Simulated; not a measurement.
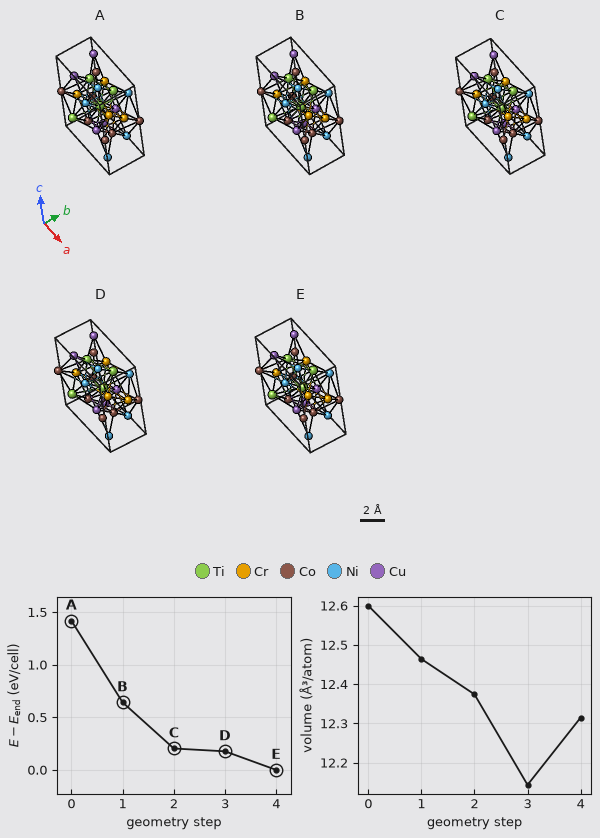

Frames of a relaxation of a crystal of TiCrCoCuNi (a generated structure, set up in P1) (coarse preliminary run), marked on the history of the run. The picture is a ball-and-stick view of the cell of the calculation (origin shifted), seen slightly off an axis.

Case: elements placed on the fcc lattice at random.

All numbers below come from DFT PBE, scalar-relativistic, plane waves, PAW.

Input file:
```yaml
crystal:
  lattice:
    - [-5.54074425, 3.6938295, 1.84691475]
    - [5.54074425, 3.6938295, -1.84691475]
    - [-1.84691475, -3.6938295, -5.54074425]
  atoms:
    - { symbol: Ti, position: [0.5544135585, 0.8536213373, 0.901832078] }
    - { symbol: Ti, position: [0.6958415197, 0.89018735, 0.5977237008] }
    - { symbol: Ti, position: [0.348133194, 0.4512338822, 0.3038019109] }
    - { symbol: Ti, position: [0.0037378045, 0.9976852266, 0.0031370302] }
    - { symbol: Cr, position: [0.0994301609, 0.6950486019, 0.8006314281], spin: 3.0 }
    - { symbol: Cr, position: [0.1475472333, 0.0432384241, 0.6977048623], spin: -3.0 }
    - { symbol: Cr, position: [0.2554578823, 0.7499016052, 0.4959450949], spin: -3.0 }
    - { symbol: Cr, position: [0.599679845, 0.1983891001, 0.7999822494], spin: 3.0 }
    - { symbol: Co, position: [0.2000744359, 0.3970075241, 0.5962935233], spin: 3.0 }
    - { symbol: Co, position: [0.3002348231, 0.1053423918, 0.400858008], spin: 3.0 }
    - { symbol: Co, position: [0.4000585768, 0.7969202931, 0.1991159285], spin: 3.0 }
    - { symbol: Co, position: [0.8553705909, 0.9499288872, 0.301790838], spin: 3.0 }
    - { symbol: Ni, position: [0.0497220157, 0.3502734763, 0.9043559203], spin: 2.0 }
    - { symbol: Ni, position: [0.6513786848, 0.5568295322, 0.7000313306], spin: 2.0 }
    - { symbol: Ni, position: [0.8932687121, 0.2948684103, 0.1943762905], spin: 2.0 }
    - { symbol: Ni, position: [0.9479998159, 0.6497861795, 0.1005672429], spin: 2.0 }
    - { symbol: Cu, position: [0.7498051099, 0.248817219, 0.4981675273] }
    - { symbol: Cu, position: [0.8017810455, 0.5969467598, 0.4037953153] }
    - { symbol: Cu, position: [0.4508210374, 0.1534500393, 0.1022640163] }
    - { symbol: Cu, position: [0.5002175267, 0.4979785919, 0.0019600481] }
  symmetry: { detect: false }
basis:
  ecutwfc: 420
kpoints:
  mp_grid: { grid: [3, 3, 2], shift: [0.0, 0.0, 0.5] }
hamiltonian:
  xc: pbe
scf:
  occupations: { method: gaussian, width: 0.1 }
  lower_state_search: "off"
output:
  forces: true
  stress: true
  eigenvalues: true
  populations: true
magnetization:
  spin_polarized: true
relax:
  adjacent_minimum: "off"
  f_tol: 0.04
  max_steps: 50
  cell: { stress_tol: 0.3 }
```

Command:
```bash
dft run input.yaml --threads 4 --pin off --max-ram 9216MiB --backend cpu --events-out ev --progress --plain --runs-dir out
```

### Describe the path.

The run was cut off at its time limit before the relaxation converged, so the last structure is only a point on the way. The atom that moves furthest relative to the cell is Ti2 (0.29 Å along [2 3 −1]). By element the largest moves are Ti 0.29 Å, Cr 0.28 Å, Co 0.17 Å, Cu 0.10 Å, Ni 0.08 Å. Cell: a 6.911 → 6.841 Å (−1.0 %), b 6.911 → 6.869 Å (−0.6 %), c 6.911 → 6.767 Å (−2.1 %), α 106.6° → 107.3°, β 106.6° → 106.8°, γ 115.4° → 113.5°. Volume −2.3 %. Near-neighbour distances that change, for instance: Ti2–Cr7 2.560 → 2.882 Å, Cr6–Cr7 2.624 → 2.308 Å, Ti2–Ni14 2.520 → 2.832 Å, Ti1–Ti2 2.589 → 2.867 Å. The space group stays P1 (No. 1). After 4 geometry steps the energy has fallen by 1.420 eV per cell of the calculation. The largest force component goes from 2.1 to 0.18 eV/Å. Pressure: −1.82 GPa at the start and −0.54 GPa at the end. From step 0 to 1: Ti2 moves most (0.11 Å), volume −1.1 %, energy −0.777 eV per cell of the calculation. From step 1 to 2: Ti3 moves most (0.12 Å), volume −0.7 %, energy −0.439 eV per cell of the calculation. From step 2 to 3: Cr6 moves most (0.19 Å), volume −1.9 %, energy −27.0 meV per cell of the calculation. From step 3 to 4: Ti and Co atoms move most (0.09 Å), volume +1.4 %, energy −0.177 eV per cell of the calculation.

| step | E − E(0), meV/atom | largest force component, eV/Å | pressure, GPa | volume, Å³/atom |
| --- | --- | --- | --- | --- |
| 0 | 0.00 | 2.0622 | -1.82 | 12.600 |
| 1 | -38.86 | 1.0181 | -1.25 | 12.464 |
| 2 | -60.79 | 0.6205 | -1.03 | 12.374 |
| 3 | -62.14 | 0.7809 | 2.70 | 12.144 |
| 4 | -70.99 | 0.1777 | -0.54 | 12.315 |

Limits of the set-up: the k-point mesh is coarse for a cell with partly filled bands.

The PBE cell relaxation behind this (20 atoms in its input) was stopped at its time limit after 19 min of wall time on 4 threads of Intel Xeon at 2.5 GHz (Skylake/Cascade Lake), with a peak memory of 1.9 GiB. The host was shared, and the program was a development build.
